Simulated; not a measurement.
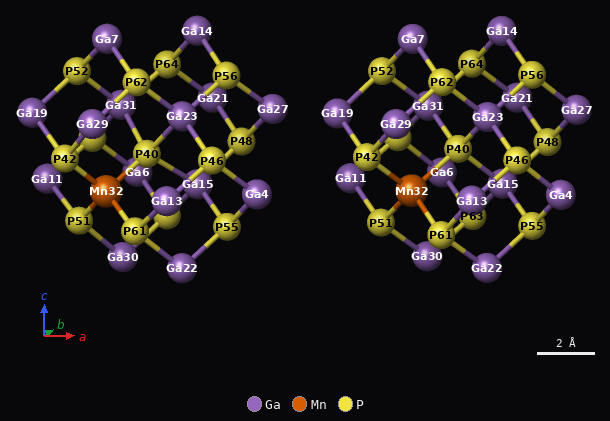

Two geometries of a defect cell of composition Ga31MnP32 (cell charge +4), drawn at one scale. One is the start of a relaxation, the other its converged end. The picture is a ball-and-stick view of the atoms within 5.0 Å of the atom that moves most (axes of the cell of the calculation (origin shifted)), seen slightly off an axis.

Computed with DFT, PBEsol, PAW, plane waves. Settings: plane-wave cutoff 420 eV; k-point mesh 1 × 1 × 1; mesh shifted by (0.25, 0.25, 0.25); no spin polarisation; atoms relaxed in a fixed cell; force threshold 0.03 eV/Å; at most 80 steps.

Which one is relaxed?

The left one is the relaxed one. The largest move is that of a P atom, 0.30 Å along [−1 −1 −1]. Largest moves by element: P 0.30 Å, Ga 0.09 Å, Mn 0.06 Å. The cell stays as it was. Near-neighbour distances that change, for instance: Mn–P 2.378 → 2.130 Å, Mn–P 2.389 → 2.186 Å, Ga–P 2.307 → 2.499 Å, Ga–P 2.332 → 2.499 Å. Bond angles that change, for instance: Ga–P–Mn 107.8° → 114.9°, Ga–P–Ga 110.0° → 103.5°, Ga–P–Mn 108.9° → 114.9°. The energy falls by 1.294 eV per cell of the calculation in 4 geometry steps. The largest force component goes from 1.5 to 0.026 eV/Å. The run took 4.2 s on 1 × NVIDIA GB200 with 8 threads of Arm Neoverse-V2, peak memory 2 GiB.

Limits of the set-up: an element that often carries a moment was run without spin polarisation; the cell is charged, on a uniform background, and energies carry no finite-size correction.
